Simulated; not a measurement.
## Electronic structure of C₂H₄Cl₂Ge in real space

The calculation's input:

```
crystal:
  periodic: [false, false, false]
  atoms:
    - {symbol: C, position_ang: [1.615235, -0.044807, -0.059890]}
    - {symbol: C, position_ang: [0.466787, -0.699743, 0.039154]}
    - {symbol: Ge, position_ang: [-1.231700, 0.191598, 0.176724]}
    - {symbol: Cl, position_ang: [-2.476371, -0.432005, -1.459688]}
    - {symbol: Cl, position_ang: [-0.916856, 2.307613, 0.001907]}
    - {symbol: H, position_ang: [2.561782, -0.571297, -0.138587]}
    - {symbol: H, position_ang: [1.657867, 1.039796, -0.070966]}
    - {symbol: H, position_ang: [0.448920, -1.786696, 0.038334]}
    - {symbol: H, position_ang: [-2.037263, -0.050958, 1.456012]}
basis:
  gaussian: {orbitals: def2-TZVPP}
hamiltonian: {xc: pbe0, dispersion: d4}
output: {orbitals: {seedname: orbitals}}
```

Launched as:

```sh
dft run in.yaml --threads 4 --pin off --events-out ev --progress --plain --max-ram 10444MiB
```

Geometry: PBE0-D4/def2-TZVP.

Method: RKS PBE0-D4/def2-TZVPP.

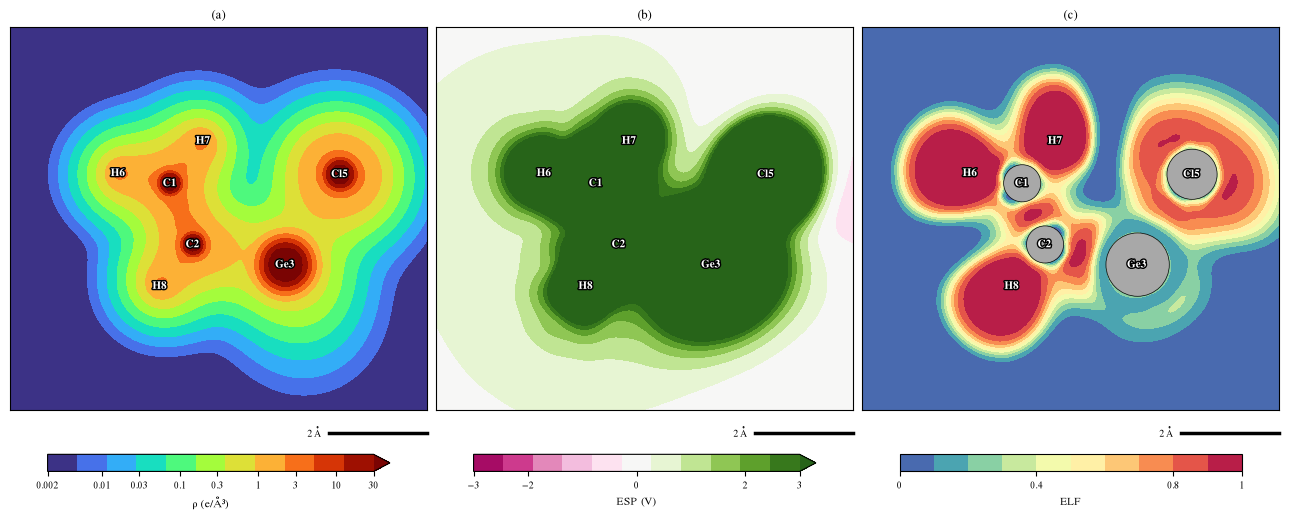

Figure 1. (a) total electron density; (b) electrostatic potential; (c) ELF on the plane of atoms C1, C2 and H8. Grey discs cover the atomic cores in the ELF map.

### Read the bonding off the picture.

Atoms in the plane: C, Ge, Cl and H.
C–C (1.33 Å): ρ at the midpoint is about 2.4 e/Å³; the ELF peaks at about 0.90 between the atoms; a short, multiple covalent bond.
C–Ge (1.92 Å): ρ at the midpoint is about 0.94 e/Å³; the ELF peaks at about 0.90 in the valence shell of C, 0.7 Å from its nucleus, and is about 0.70 at the midpoint.
Ge–Cl (2.15 Å): the density is about 0.79 e/Å³ at the midpoint; the ELF peaks at about 0.85 in the valence shell of Cl, 0.9 Å from its nucleus, and is about 0.65 at the midpoint.
C–H (1.09 Å): the density is about 2.1 e/Å³ at the midpoint; the ELF climbs to about 1 towards the hydrogen, as it does in any bond to H (a covalent bond by its length).
The ELF also peaks beside Cl5, away from the bonds: lone-pair regions.
In this plane, outside the dense part of the molecule, the potential is most negative (−0.5 V) near Cl5.

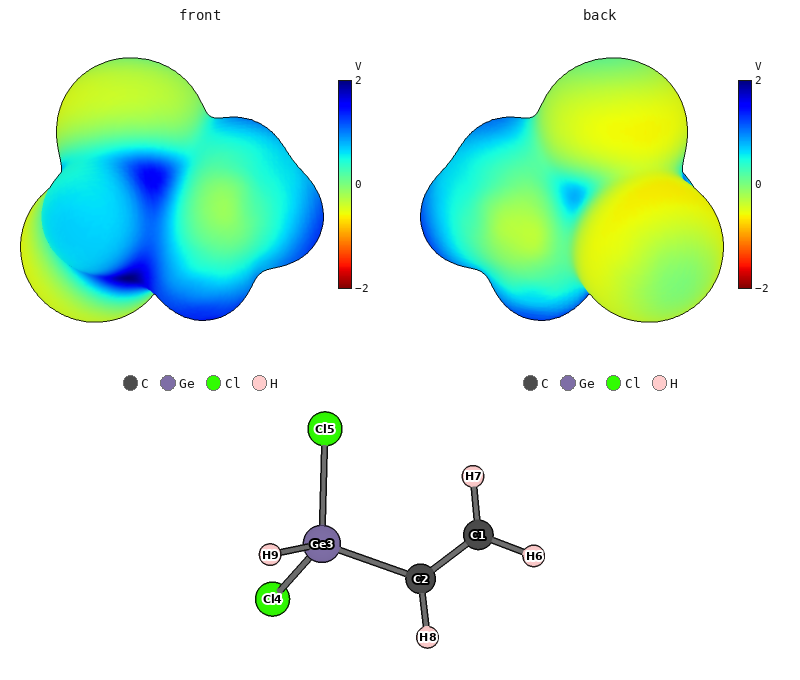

Figure 2. The electrostatic potential painted on the density surface at 0.002 e/bohr³, seen from the front and from behind; the colour scale runs from red (negative) to blue (positive). The bare structure is drawn below in the same view.

### Where is the surface potential most negative and most positive?

The most negative region (about −0.6 V) lies over Cl4 and Cl5, the most positive (about +1.8 V) over Ge3.

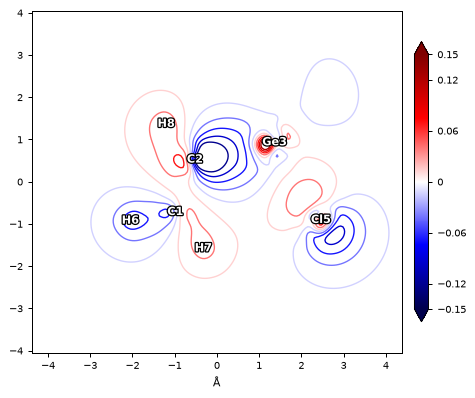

Figure 3. One frontier orbital on the plane of atoms Ge3, C2 and H8 (values in Å⁻³ᐟ²; the overall sign is arbitrary).

### Which orbital is it: HOMO or LUMO?

The HOMO, at −8.63 eV. It lies mainly on C2 (about 35 %), C1 (about 35 %) and Cl4 (about 15 %); π-bonding across C2–C1.

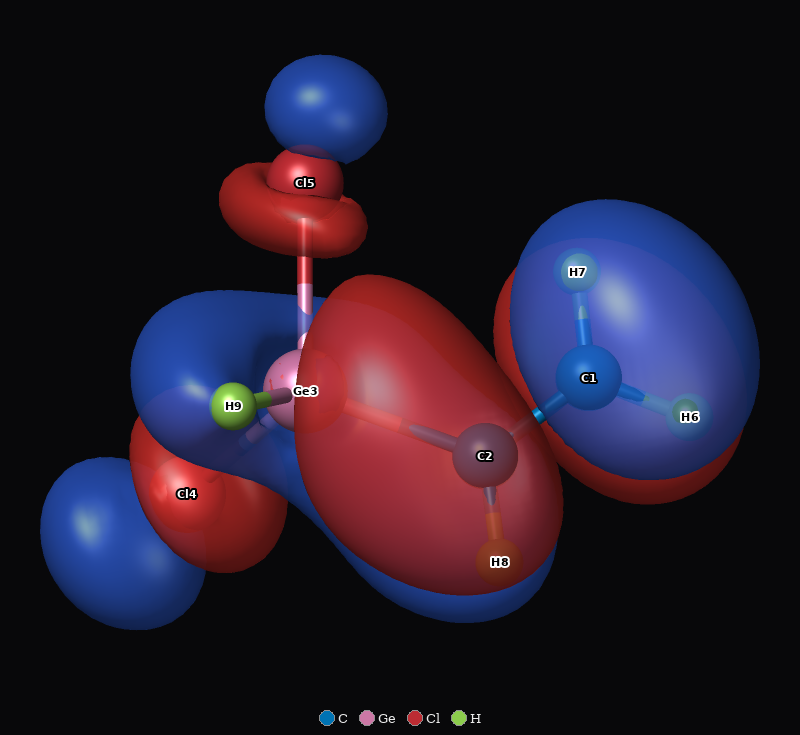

Figure 4. The LUMO at ±0.06 Å⁻³ᐟ² (red and blue are the two phases), seen across its widest extent.

### Describe this orbital and give its energy.

Its weight (Hirshfeld) is mainly on C1 (about 30 %), C2 (about 25 %), Ge3 (about 20 %) and Cl4 (about 10 %). Its energy is −1.14 eV.

Time and hardware: the PBE0-D4/def2-TZVPP single point behind this (9 atoms in its input) took 3.9 s of wall time on 4 threads of Arm Neoverse V2. The host was shared, and the program was a development build.
